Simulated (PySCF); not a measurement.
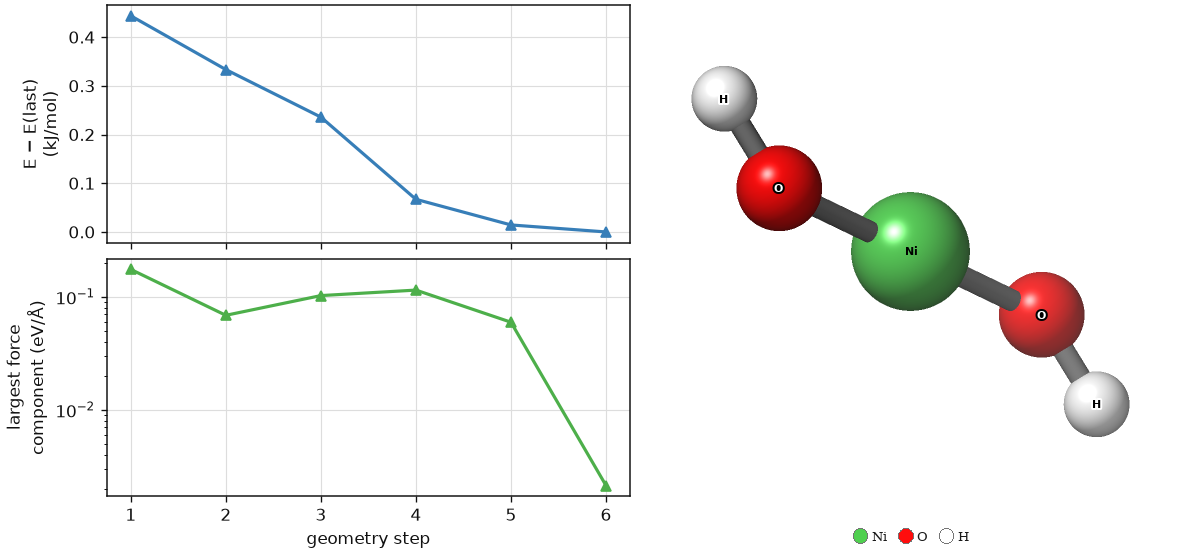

Beside the plot: the molecule at the start.

History of a geometry optimisation. The start has point group C2h, which is kept. A held symmetry can leave a saddle point.

- system: Ni(OH)2 molecule, multiplicity 3
- method: UKS-based B3LYP, Ni def2-SVP, O def2-SVP, H def2-SVP; non-relativistic Hamiltonian; density fitting (PySCF 2.14.0)

### How did it end, and what did it gain?

The optimisation met its thresholds at geometry 6, counting the start as the first. The energy fell by about 0.44 kJ/mol from the first step to the last. The largest force component goes from about 0.18 eV/Å at the start to 2.1 × 10⁻³ eV/Å at the end.

The PySCF run behind this (5 atoms in its input) needed 8.3 s on 4 threads (processor not recorded).
